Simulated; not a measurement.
# GdSi2Ge: what a guessed cell relaxes into

Where does this trial cell of GdSi2Ge go when cell and atoms are let free?

Computed with an electronic-structure code (DFT PBE, scalar-relativistic, plane waves, PAW, unless a step's input says otherwise).

### Step 1. The starting structure

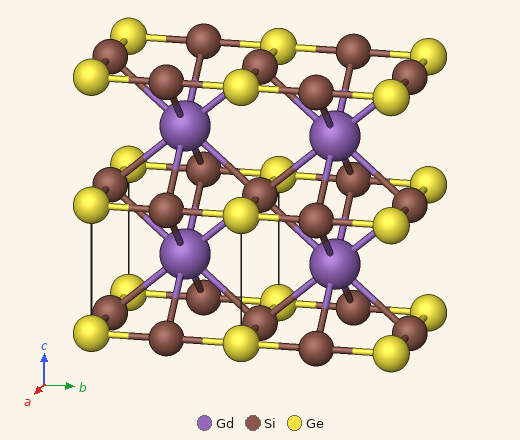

The starting structure, seen slightly off an axis (gadolinium purple, silicon brown, germanium yellow). 1×2×2 cells are drawn. Atoms on the faces are drawn again on the opposite ones.

Coordinates:

```
Gd Si Ge
1.0
     4.39556    0.00000    0.00000
     0.00000    4.39556    0.00000
     0.00000    0.00000    3.78951
Gd Si Ge
1 2 1
Direct
  0.50000 0.50000 0.50000
  0.50000 0.00000 0.00000
  0.00000 0.50000 0.00000
  0.00000 0.00000 0.00000
```

The cell is invented: species swapped into a database cell of CaFeO2 (P4/mmm, No. 123), with Gd on the Ca sites, Ge on the Fe sites and Si on the O sites. The dimensions are guesses.

### Step 2. A first look at the guess

Input file input.yaml:

```yaml
crystal:
  lattice:
    - [4.39556324, 0.0, 0.0]
    - [0.0, 4.39556324, 0.0]
    - [0.0, 0.0, 3.78950547]
  atoms:
    - { symbol: Gd, position: [0.5, 0.5, 0.5], spin: 7.0 }
    - { symbol: Si, position: [0.5, 0.0, 0.0] }
    - { symbol: Si, position: [0.0, 0.5, 0.0] }
    - { symbol: Ge, position: [0.0, 0.0, 0.0] }
basis:
  ecutwfc: 420
kpoints:
  mp_grid: { grid: [4, 4, 4] }
hamiltonian:
  xc: pbe
scf:
  occupations: { method: gaussian, width: 0.1 }
  lower_state_search: "off"
output:
  forces: true
  stress: true
  eigenvalues: true
  populations: true
magnetization:
  spin_polarized: true
```

Started as:

```
> dft run input.yaml --threads 1 --pin off --max-ram 2048MiB --backend cpu --events-out ev --progress --plain --runs-dir out
```

The program printed, shortened:

```text
Warning: RAYON_NUM_THREADS=1 ignored (pool sized by the plan → 1); use --threads N
Gd: projections on atomic orbitals take those of the free atom [Kr 4d10] 4f7 5s2 5p6 5d1 6s2, of charge +0.00 (hamiltonian.pseudopotentials.projection_atoms); the dataset's partial waves leave at most 2.5e-4 of an orbital's norm unspanned inside its sphere
[...]
Pseudopotentials: kind: paw
Pseudopotential: Gd, paw, valence charge 18, recommended cutoff 420 eV (normal), Gd.paw
Pseudopotential: Si, paw, valence charge 4, recommended cutoff 420 eV (normal), Si.paw
Pseudopotential: Ge, paw, valence charge 14, recommended cutoff 420 eV (normal), Ge.paw
Functional definition: PBE
[...]
Crystal: 4 atoms, lattice volume = 73.217 Å³
[...]
Fermi energy:    12.369483 eV
[...]
--- Forces (eV/Å), atoms counted from 1 ---
  atom   1  Gd     0.00000000    -0.00000000     0.00000000
  atom   2  Si    -0.00000000     0.00000000     0.00000000
  atom   3  Si     0.00000000    -0.00000000     0.00000000
  atom   4  Ge    -0.00000000     0.00000000     0.00000000
[...]
--- Stress (GPa, compression-positive) ---
       34.044737       0.000000       0.000000
        0.000000      34.044737       0.000000
        0.000000       0.000000      11.175354
  P = ⅓ Tr σ = 26.4216 GPa (264.216 kbar)
--- Band table (eV; the first three rows and the last of 36) ---
[...]
--- Löwdin populations: 4 sites ---
  site symbol       q [e]    m [muB]
     0     Gd     17.8649     7.0751
     1     Si      3.9941    -0.0483
     2     Si      3.9941    -0.0483
     3     Ge     13.9528     0.0210
  spilling = 0.004852 (of n_electrons = 40.000000)
```

Wall time 19 s (1 thread of Arm Neoverse N1, shared host); peak memory 0.37 GiB.

Site by site:

```tsv
atom	moment in the atom's sphere (μB)	Löwdin electrons
Gd1	6.90	17.86
Si2	-0.01	3.99
Si3	-0.01	3.99
Ge4	0.01	13.95
```

The Löwdin counts miss 0.19 of the 40 electrons, which the atomic orbitals do not span, so they are no charges.

The probe gives pressure 26.4 GPa, largest force 0.00 eV/Å, gap on this mesh none (metal). A guess like this is first relaxed loosely on the coarse mesh.

### Step 3. Rough relaxation on the coarse mesh

input.yaml: that of step 2 with these lines changed.

```diff
@@ -26 +26,6 @@
   spin_polarized: true
+relax:
+  adjacent_minimum: "off"
+  f_tol: 0.04
+  max_steps: 70
+  cell: { stress_tol: 0.4 }
```

Started as:

```
> dft run input.yaml --threads 1 --pin off --max-ram 2048MiB --backend cpu --events-out ev --progress --plain --runs-dir out
```

The program printed:

```text
Warning: RAYON_NUM_THREADS=1 ignored (pool sized by the plan → 1); use --threads N
Gd: projections on atomic orbitals take those of the free atom [Kr 4d10] 4f7 5s2 5p6 5d1 6s2, of charge +0.00 (hamiltonian.pseudopotentials.projection_atoms); the dataset's partial waves leave at most 2.5e-4 of an orbital's norm unspanned inside its sphere
Engine: dft, aarch64-unknown-linux-gnu
[... 5 set-up lines as earlier in the session ...]
  parameter kappa = 0.804
  parameter beta = 0.06672455060314922
  exchange = pbe_x(kappa = kappa, mu = beta*pi^2/3)
  correlation = pbe_c(beta = beta)
Crystal: 4 atoms, lattice volume = 73.217 Å³
Basis set: ecut = 420 eV, 1461 PW (Γ), exchange–correlation on 60×60×54 points (8 copies of the dense FFT grid, shifted against one another)
Bands: 29, of which v1, the nominal top of the filled ones, is band 20 counted from 1 (19 counted from 0)
Symmetry: 16 space group operations
Space group: P4/mmm (ITA 123), of the structure as read, at distance tolerance 4.2e-5 Å
Magnetic group: BNS 123.339 (UNI 999), of the structure as read, at distance tolerance 4.2e-5 Å
k-points: 18 of 64
Non-local potential: Gd, projectors of the file, l = 0: 3, l = 1: 2, l = 2: 2, l = 3: 3
Non-local potential: Si, projectors of the file, l = 0: 2, l = 1: 2, l = 2: 2
Non-local potential: Ge, projectors of the file, l = 0: 2, l = 1: 2, l = 2: 3, l = 3: 1
PAW form: soft (Blöchl's): semilocal exchange-correlation on the pseudo side does not see the compensation charge
PAW one-centre angular grid: Gd, 590 points (default); XC on 64 Gauss nodes
PAW one-centre angular grid: Si, 110 points (default); XC on 64 Gauss nodes
PAW one-centre angular grid: Ge, 590 points (default); XC on 64 Gauss nodes
Initial density: superposition of atomic densities (chi_scale 0.1, normalization cell, long waves kept (reshape's long-wave potential 0.00 eV rms))
Starting moments: Σ|m| = 7 μB on 1 of 4 sites
Initial wavefunctions: pseudopotential atomic-orbital guess
Functional: x = pbe(κ = 0.804, μ = 0.2195149727645171), c = pbe(β = 0.06672455060314922)
SCF iter   1: F=—  HF=-14894.797436 eV  |F-HF|=—  |Δ(HF+E_count)|=         —  Δρ=1.77e-1 (↑1.53e-1 ↓1.77e-1)  dr2=2.72e0  dr2_m=1.81e1  M=7.260 μB ∫|m|=7.300 μB  β_m=1.00  ethr=3.10e-3  ⟨swp⟩=6.4  Hψ=4922  notcnv=0
preconditioner: auto → Kerker (q_TF=auto, 2.467 Å⁻¹)  [metal: Δε(μ)=0.030 eV  Ē_g=13.297 eV  σ=0.100 eV  W_gap=0.17  n_scr=18 (ndim 8)  ℏωp=26.8 eV  f_vac=0.000  D(μ)=3.08/eV (n_scr^D=26)]
spin=Collinear: Kerker preconditioning applied to the charge; magnetization (m = ρ↑ − ρ↓) channel mixes plain (no charge-response kernel on spin).
SCF iter   2: F=—  HF=-14891.348750 eV  |F-HF|=—  |Δ(HF+E_count)|=    3.45e0  Δρ=1.97e-2 (↑1.66e-2 ↓1.97e-2)  dr2=1.64e0  dr2_m=5.72e-2  M=6.885 μB ∫|m|=6.954 μB  β_m=0.30  ethr=3.10e-3  ⟨swp⟩=2.2  Hψ=2319  notcnv=0  defer=70
SCF iter   3: F=—  HF=-14894.200405 eV  |F-HF|=—  |Δ(HF+E_count)|=    2.85e0  Δρ=3.20e-2 (↑6.86e-3 ↓3.20e-2)  dr2=8.94e-1  dr2_m=1.61e-1  M=7.121 μB ∫|m|=7.191 μB  β_m=1.00  ethr=3.10e-3  ⟨swp⟩=3.4  Hψ=2071  notcnv=0  defer=69
SCF iter   4: F=—  HF=-14895.099774 eV  |F-HF|=—  |Δ(HF+E_count)|=   8.99e-1  Δρ=1.04e-2 (↑7.68e-3 ↓1.04e-2)  dr2=3.30e-1  dr2_m=1.84e-3  M=7.053 μB ∫|m|=7.137 μB  β_m=0.30  ethr=2.24e-3  ⟨swp⟩=2.2  Hψ=1740  notcnv=0  defer=70
SCF iter   5: F=—  HF=-14895.921067 eV  |F-HF|=—  |Δ(HF+E_count)|=   8.21e-1  Δρ=4.14e-3 (↑2.63e-3 ↓4.14e-3)  dr2=2.65e-2  dr2_m=2.02e-3  M=6.977 μB ∫|m|=7.070 μB  β_m=0.30  ethr=8.24e-4  ⟨swp⟩=2.7  Hψ=2057  notcnv=0  defer=71
SCF iter   6: F=—  HF=-14896.338064 eV  |F-HF|=—  |Δ(HF+E_count)|=   4.17e-1  Δρ=2.30e-3 (↑2.30e-3 ↓1.67e-3)  dr2=2.89e-3  dr2_m=1.76e-3  M=6.998 μB ∫|m|=7.100 μB  β_m=1.00  ethr=6.62e-5  ⟨swp⟩=2.2  Hψ=2006  notcnv=0  defer=70
SCF iter   7: F=—  HF=-14896.525580 eV  |F-HF|=—  |Δ(HF+E_count)|=   1.88e-1  Δρ=9.19e-4 (↑9.19e-4 ↓6.88e-4)  dr2=9.31e-4  dr2_m=1.52e-4  M=6.987 μB ∫|m|=7.100 μB  β_m=1.00  ethr=7.24e-6  ⟨swp⟩=2.0  Hψ=1839  notcnv=0  defer=70
SCF iter   8: F=—  HF=-14896.624202 eV  |F-HF|=—  |Δ(HF+E_count)|=   9.86e-2  Δρ=1.57e-3 (↑9.47e-4 ↓1.57e-3)  dr2=6.78e-3  dr2_m=9.46e-5  M=6.971 μB ∫|m|=7.090 μB  β_m=0.30  ethr=2.33e-6  ⟨swp⟩=2.1  Hψ=1831  notcnv=0  defer=71
SCF iter   9: F=—  HF=-14896.674629 eV  |F-HF|=—  |Δ(HF+E_count)|=   5.04e-2  Δρ=7.92e-4 (↑7.92e-4 ↓6.21e-4)  dr2=6.06e-5  dr2_m=3.24e-4  M=6.983 μB ∫|m|=7.102 μB  β_m=1.00  ethr=2.33e-6  ⟨swp⟩=2.0  Hψ=1905  notcnv=0  defer=71
SCF iter  10: F=—  HF=-14896.697919 eV  |F-HF|=—  |Δ(HF+E_count)|=   2.33e-2  Δρ=5.93e-4 (↑1.30e-4 ↓5.93e-4)  dr2=2.56e-4  dr2_m=5.97e-5  M=6.989 μB ∫|m|=7.108 μB  β_m=1.00  ethr=1.52e-7  ⟨swp⟩=2.0  Hψ=1936  notcnv=0  defer=71
SCF iter  11: F=—  HF=-14896.710532 eV  |F-HF|=—  |Δ(HF+E_count)|=   1.26e-2  Δρ=4.07e-4 (↑2.54e-4 ↓4.07e-4)  dr2=2.92e-4  dr2_m=5.92e-6  M=6.991 μB ∫|m|=7.111 μB  β_m=1.00  ethr=1.52e-7  ⟨swp⟩=2.0  Hψ=1711  notcnv=0  defer=71
SCF iter  12: F=—  HF=-14896.717383 eV  |F-HF|=—  |Δ(HF+E_count)|=   6.85e-3  Δρ=2.13e-4 (↑1.60e-4 ↓2.13e-4)  dr2=1.09e-4  dr2_m=1.07e-6  M=6.993 μB ∫|m|=7.113 μB  β_m=0.30  ethr=1.52e-7  ⟨swp⟩=2.0  Hψ=1723  notcnv=0  defer=71
Mixer restart at iter 12: flushing history
spin-set hold released at iteration 12 (site moments contracting): the magnetisation degrees of freedom join the quasi-Newton model from the next iteration; the mixer history was flushed
SCF iter  13: F=—  HF=-14896.720958 eV  |F-HF|=—  |Δ(HF+E_count)|=   3.57e-3  Δρ=2.02e-4 (↑1.23e-4 ↓2.02e-4)  dr2=8.43e-5  dr2_m=2.09e-6  M=6.994 μB ∫|m|=7.113 μB  β_m=0.65  ethr=1.52e-7  ⟨swp⟩=2.0  Hψ=1650  notcnv=0  defer=71
SCF iter  14: F=—  HF=-14896.724580 eV  |F-HF|=—  |Δ(HF+E_count)|=   3.62e-3  Δρ=1.75e-4 (↑9.79e-5 ↓1.75e-4)  dr2=6.34e-5  dr2_m=1.80e-6  M=6.997 μB ∫|m|=7.116 μB  β_m=0.71  ethr=1.52e-7  ⟨swp⟩=2.0  Hψ=1832  notcnv=0  defer=71
SCF iter  15: F=—  HF=-14896.724601 eV  |F-HF|=—  |Δ(HF+E_count)|=   2.09e-5  Δρ=1.67e-4 (↑5.42e-5 ↓1.67e-4)  dr2=3.19e-5  dr2_m=2.36e-6  M=6.995 μB ∫|m|=7.114 μB  β_m=0.71  ethr=1.52e-7  ⟨swp⟩=2.0  Hψ=1685  notcnv=0  defer=71
SCF iter  16: F=—  HF=-14896.724588 eV  |F-HF|=—  |Δ(HF+E_count)|=   1.25e-5  Δρ=3.04e-5 (↑3.04e-5 ↓2.42e-5)  dr2=2.62e-6  dr2_m=6.82e-8  M=6.996 μB ∫|m|=7.116 μB  β_m=0.65  ethr=7.96e-8  ⟨swp⟩=2.0  Hψ=1401  notcnv=0  defer=71
SCF iter  17: F=—  HF=-14896.724588 eV  |F-HF|=—  |Δ(HF+E_count)|=   2.32e-7  Δρ=1.88e-5 (↑6.57e-6 ↓1.88e-5)  dr2=1.46e-7  dr2_m=8.27e-8  M=6.995 μB ∫|m|=7.115 μB  β_m=0.83  ethr=6.55e-9  ⟨swp⟩=2.0  Hψ=1610  notcnv=0  defer=71
SCF iter  18: F=—  HF=-14896.724588 eV  |F-HF|=—  |Δ(HF+E_count)|=   2.42e-7  Δρ=1.03e-5 (↑4.45e-6 ↓1.03e-5)  dr2=1.20e-7  dr2_m=1.20e-8  M=6.995 μB ∫|m|=7.115 μB  β_m=0.72  ethr=2.50e-10  ⟨swp⟩=10.1  Hψ=4918  notcnv=0
SCF iter  19: F=-14896.724588 eV  HF=-14896.724588 eV  |F-HF|=4.95e-10  |Δ(HF+E_count)|=   6.28e-8  Δρ=1.04e-6 (↑1.04e-6 ↓1.04e-6)  dr2=2.77e-9  dr2_m=1.29e-10  M=6.995 μB ∫|m|=7.115 μB  ethr=2.50e-10  ⟨swp⟩=4.7  Hψ=3770  notcnv=0
SCF 1 converged in 19 iterations: F = -14896.724588 eV  dr2 = 2.77e-9
relax step   1: F+E_penalty+E_count = -14896.72458819 eV  Δ(F+E_penalty+E_count) = +0.000e0 eV  max|allowed force component| = 2.411e-29 eV/Å  Δτ_max = 0.0000 Å  P = +26.422 GPa  Ω = 73.217 Å³  (19 SCF iters, dr2 threshold 1.00e-7 eV, accepted)
[... from here on, the SCF cycles and remarks between the steps are left out ...]
relax step   2: F+E_penalty+E_count = -14897.91065536 eV  Δ(F+E_penalty+E_count) = -1.186e0 eV  max|allowed force component| = 2.391e-29 eV/Å  Δτ_max = 0.0000 Å  P = +10.479 GPa  Ω = 83.044 Å³  energy of the carried Pulay correction = -2.139e-3 eV  (9 SCF iters, dr2 threshold 4.00e-7 eV, accepted)
relax step   3: F+E_penalty+E_count = -14898.35715586 eV  Δ(F+E_penalty+E_count) = -4.465e-1 eV  max|allowed force component| = 2.694e-29 eV/Å  Δτ_max = 0.0000 Å  P = +2.362 GPa  Ω = 88.663 Å³  energy of the carried Pulay correction = -3.285e-3 eV  (10 SCF iters, dr2 threshold 4.00e-7 eV, accepted)
relax step   4: F+E_penalty+E_count = -14898.38999249 eV  Δ(F+E_penalty+E_count) = -3.284e-2 eV  max|allowed force component| = 1.425e-29 eV/Å  Δτ_max = 0.0000 Å  P = +0.341 GPa  Ω = 90.160 Å³  energy of the carried Pulay correction = -3.582e-3 eV  (8 SCF iters, dr2 threshold 4.00e-7 eV, accepted)
relax step   5: F+E_penalty+E_count = -14898.39162384 eV  Δ(F+E_penalty+E_count) = -1.631e-3 eV  max|allowed force component| = 1.450e-29 eV/Å  Δτ_max = 0.0000 Å  P = +0.073 GPa  Ω = 90.260 Å³  energy of the carried Pulay correction = -3.605e-3 eV  (7 SCF iters, dr2 threshold 4.00e-7 eV, accepted)
relax step   6: F+E_penalty+E_count = -14898.50432245 eV  Δ(F+E_penalty+E_count) = -1.127e-1 eV  max|allowed force component| = 7.721e-29 eV/Å  Δτ_max = 0.0000 Å  P = -1.107 GPa  Ω = 89.687 Å³  energy of the carried Pulay correction = -3.540e-3 eV  (13 SCF iters, accepted)
relax step   7: F+E_penalty+E_count = -14898.62318498 eV  Δ(F+E_penalty+E_count) = -1.189e-1 eV  max|allowed force component| = 9.664e-30 eV/Å  Δτ_max = 0.0000 Å  P = -1.515 GPa  Ω = 87.319 Å³  energy of the carried Pulay correction = -3.125e-3 eV  (8 SCF iters, dr2 threshold 4.00e-7 eV, accepted)
relax step   8: F+E_penalty+E_count = -14898.66191553 eV  Δ(F+E_penalty+E_count) = -3.873e-2 eV  max|allowed force component| = 1.390e-29 eV/Å  Δτ_max = 0.0000 Å  P = +1.230 GPa  Ω = 82.120 Å³  energy of the carried Pulay correction = -2.112e-3 eV  (8 SCF iters, dr2 threshold 4.00e-7 eV, accepted)
relax step   9: F+E_penalty+E_count = -14898.66916930 eV  Δ(F+E_penalty+E_count) = -7.254e-3 eV  max|allowed force component| = 5.128e-30 eV/Å  Δτ_max = 0.0000 Å  P = -0.011 GPa  Ω = 82.486 Å³  energy of the carried Pulay correction = -2.199e-3 eV  (7 SCF iters, dr2 threshold 4.00e-7 eV, accepted)
relax step  10: F+E_penalty+E_count = -14898.73225148 eV  Δ(F+E_penalty+E_count) = -6.308e-2 eV  max|allowed force component| = 4.733e-30 eV/Å  Δτ_max = 0.0000 Å  P = +1.176 GPa  Ω = 82.486 Å³  stress off target by 1.69e0 GPa  SCF on the basis re-selected at this cell (its energy is not comparable with the rows above)  (8 SCF iters)
relax step  11: F+E_penalty+E_count = -14898.74205651 eV  Δ(F+E_penalty+E_count) = -9.805e-3 eV  max|allowed force component| = 1.148e-28 eV/Å  Δτ_max = 0.0000 Å  P = +0.276 GPa  Ω = 83.083 Å³  energy of the carried Pulay correction = -1.044e-4 eV  (8 SCF iters, dr2 threshold 4.00e-7 eV, accepted)
relax step  12: F+E_penalty+E_count = -14898.73468890 eV  Δ(F+E_penalty+E_count) = +7.368e-3 eV  max|allowed force component| = 5.029e-30 eV/Å  Δτ_max = 0.0000 Å  P = -0.654 GPa  Ω = 82.216 Å³  energy of the carried Pulay correction = +1.087e-4 eV  (11 SCF iters, dr2 threshold 4.00e-7 eV, rejected (line search))
relax step  13: F+E_penalty+E_count = -14898.75100637 eV  Δ(F+E_penalty+E_count) = -8.950e-3 eV  max|allowed force component| = 5.692e-29 eV/Å  Δτ_max = 0.0000 Å  P = -0.220 GPa  Ω = 82.841 Å³  energy of the carried Pulay correction = -4.058e-5 eV  (12 SCF iters, accepted)
relax step  14: F+E_penalty+E_count = -14898.75269062 eV  Δ(F+E_penalty+E_count) = -1.684e-3 eV  max|allowed force component| = 9.269e-30 eV/Å  Δτ_max = 0.0000 Å  P = +0.069 GPa  Ω = 82.123 Å³  energy of the carried Pulay correction = +9.962e-5 eV  (7 SCF iters, dr2 threshold 4.00e-7 eV, accepted)
relax step  15: F+E_penalty+E_count = -14898.75273268 eV  Δ(F+E_penalty+E_count) = -4.206e-5 eV  max|allowed force component| = 1.400e-29 eV/Å  Δτ_max = 0.0000 Å  P = +0.074 GPa  Ω = 82.123 Å³  stress off target by 9.34e-2 GPa  SCF on the basis re-selected at this cell (its energy is not comparable with the rows above)  (6 SCF iters)
basis re-selected at this cell: Δ(F+E_penalty+E_count) = -4.206e-5 eV, ΔP = +0.005 GPa vs the last step (what re-selecting the basis moved, of the pressure what is left beyond the Pulay correction that the steps carried, after the strain that the cell walked since its last selection, with what the two solves' SCF thresholds leave and, on support functions, any second-order correction that the steps lacked; it is no measure of the basis error at this ecutwfc). This SCF's stress stands 9.34e-2 GPa from its target on what of the cell is left free (relax.cell.stress_tol is 4.00e-1 GPa) and its largest allowed force component is 1.40e-29 eV/Å (relax.f_tol is 4.00e-2 eV/Å): within both
SCF converged after 6 iterations
Magnetization: 7.2664 μB (23.6332 up, 16.3668 down)
Absolute magnetization: 7.2768 μB (∫|ρ↑−ρ↓|, with the PAW one-centre terms)
Spin contamination: 0.0391 ħ² per cell (⟨S²⟩ above its minimum at these occupations)
Per-site moments (μB) at R_I (Å): [(7.044581950461274, 1.2430194385318862), (0.0025539394426422096, 1.076030404428297), (0.002553939442643901, 1.0760304044282971), (0.010923168074813173, 1.076030404428297)]
Free energy (F): -14898.752733 eV
Harris-Foulkes:  -14898.752733 eV  (|F-HF|=4.91e-10)
Internal energy: -14898.743308 eV  (E = F + TS)
E sigma→0 (E₀):  -14898.748020 eV
Entropy (-TS):   -0.009424 eV (-2.356 meV/atom)
Fermi energy:    10.577100 eV
--- Per-component energies (eV) ---
  E_band       = -122.470650
  E_kinetic    = 594.435326
  E_local      = -4768.480726  (includes V_loc(G=0)·N_el)
  E_nonlocal   = 756.695629
  E_hartree    = 2061.713001
  E_xc         = -420.110076
  E_vxc        = -412.171305  (∫ρ·V_xc dr)
  E_paw        = -9491.449643  (= ΣΔE_a)
  E_vpaw       = -416.375974  (= ΣTr[D̂ρ^β])
  E_aug_tail   = 0.000306  (compensation charges beyond the density's cutoff)
  E_ewald      = -3631.547126
  E_smearing   = -0.009424  (= −TS)
  E_closure    = 0.000000  (closes the sum)
  Σ components = -14898.752733   (vs F -14898.752733, Δ=0.00e0)
--- Forces (eV/Å), atoms counted from 1 ---
  atom   1  Gd    -0.00000000     0.00000000     0.00000000
  atom   2  Si     0.00000000     0.00000000     0.00000000
  atom   3  Si    -0.00000000     0.00000000     0.00000000
  atom   4  Ge     0.00000000     0.00000000     0.00000000
  max |Σ_I F_I| component: 1.97e-29 eV/Å
--- Stress (GPa, compression-positive) ---
        0.093364       0.000000       0.000000
        0.000000       0.093364       0.000000
        0.000000       0.000000       0.034296
  P = ⅓ Tr σ = 0.0737 GPa (0.737 kbar)
--- Band table (eV; the first three rows and the last of 36) ---
  k-point 0 ↑: bands = ["-34.0201", "-13.8749", "-13.8418", "-13.8087", "-13.8057", "-13.8057", "-11.5233", "-11.5233", "-10.7039", "-0.7281", "2.9997", "5.1806", "6.1176", "6.1176", "6.4512", "6.4512", "6.6110", "6.6147", "6.6493", "6.6493", "6.6524", "9.5554", "10.9471", "11.0161", "11.0161", "14.4169", "14.9387", "15.5013", "15.5013"]
[... 3 lines left out ...]
--- Relaxed structure (13 steps of the walk, 12 accepted, 2 SCFs on fresh bases) ---
  F+E_penalty+E_count = -14898.75273268 eV   max|allowed force component| = 1.400e-29 eV/Å   (the final SCF, on the basis selected at the relaxed cell)
  cell:  # Å, volume = 82.1233 Å³
    - [5.217117112379621, -7.891915456331973e-33, 0.0]
    - [-6.677774616896284e-33, 5.217117112379622, 0.0]
    - [0.0, 0.0, 3.017206680253574]
  atoms:
    - { symbol: Gd, position: [0.5, 0.5, 0.5] }
    - { symbol: Si, position: [0.5, -1.5845746089663272e-35, 0.0] }
    - { symbol: Si, position: [-3.6005698961402743e-34, 0.5, 0.0] }
    - { symbol: Ge, position: [3.037100219571006e-34, 4.6829892614255234e-35, 0.0] }
--- Löwdin populations: 4 sites ---
  site symbol       q [e]    m [muB]
     0     Gd     17.8096     7.2332
     1     Si      4.0407     0.0079
     2     Si      4.0407     0.0079
     3     Ge     13.9864     0.0172
  spilling = 0.003064 (of n_electrons = 40.000000)
```

Run time: 3.2 min. Hardware: 1 thread of Arm Neoverse N1, shared host; peak memory 0.42 GiB.

Step by step:

| step | E - E(step 1) (eV/cell) | largest force component (eV/Å) | pressure (GPa) | volume (Å³) |
| --- | --- | --- | --- | --- |
| 1 | 0.0000 | 0.0000 | 26.42 | 73.22 |
| 2 | -1.1861 | 0.0000 | 10.48 | 83.04 |
| 3 | -1.6326 | 0.0000 | 2.36 | 88.66 |
| 4 | -1.6654 | 0.0000 | 0.34 | 90.16 |
| 5 | -1.6670 | 0.0000 | 0.07 | 90.26 |
| 6 | -1.7797 | 0.0000 | -1.11 | 89.69 |
| 7 | -1.8986 | 0.0000 | -1.52 | 87.32 |
| 8 | -1.9373 | 0.0000 | 1.23 | 82.12 |
| 9 | -1.9446 | 0.0000 | -0.01 | 82.49 |
| 10 | -2.0077 | 0.0000 | 1.18 | 82.49 |
| 11 | -2.0175 | 0.0000 | 0.28 | 83.08 |
| 12 | -2.0101 | 0.0000 | -0.65 | 82.22 |
| 13 | -2.0264 | 0.0000 | -0.22 | 82.84 |
| 14 | -2.0281 | 0.0000 | 0.07 | 82.12 |
| 15 | -2.0281 | 0.0000 | 0.07 | 82.12 |

Step 1 is the start. Steps 10, 15 each repeat the geometry before them on a plane-wave basis chosen anew, so the energy can jump there without any move. Step 12 was tried and not accepted.

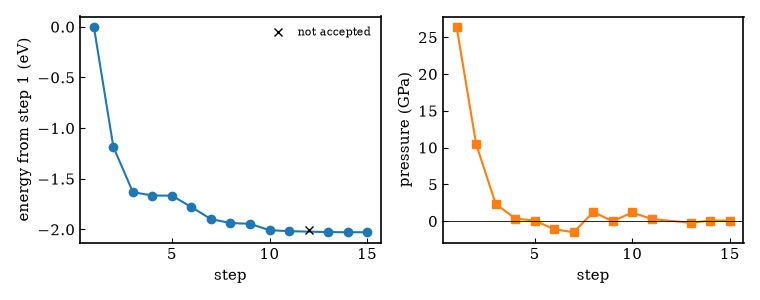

Energy and pressure along the relaxation.

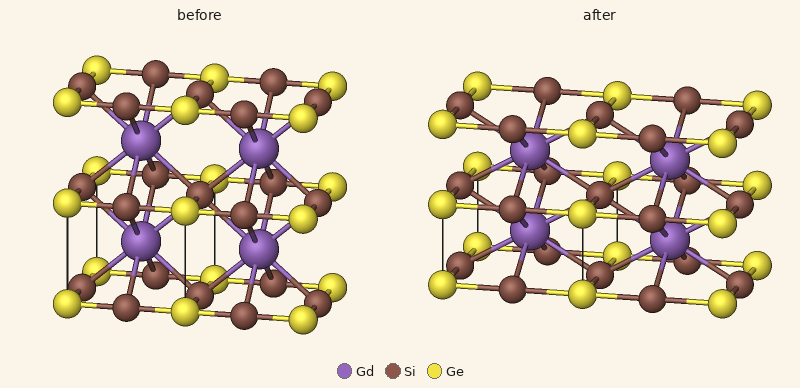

The structure before (left) and after (right) the relaxation, drawn at the same scale.

|  | before | after | change |
| --- | --- | --- | --- |
| a (Å) | 4.396 | 5.217 | +18.7 % |
| b (Å) | 4.396 | 5.217 | +18.7 % |
| c (Å) | 3.790 | 3.017 | -20.4 % |
| volume (Å³/atom) | 18.30 | 20.53 | +12.2 % |
| shortest distance (Å) | 2.198 | 2.609 | +18.7 % |
| space group (0.01 Å) | P4/mmm | P4/mmm | same |

The run keeps the 16 symmetry operations of the start, so it could not have lowered the symmetry.

Site by site:

```tsv
atom	moment in the atom's sphere (μB)	Löwdin electrons
Gd1	7.04	17.81
Si2	0.00	4.04
Si3	0.00	4.04
Ge4	0.01	13.99
```

(Continued in part 2 of 3.)
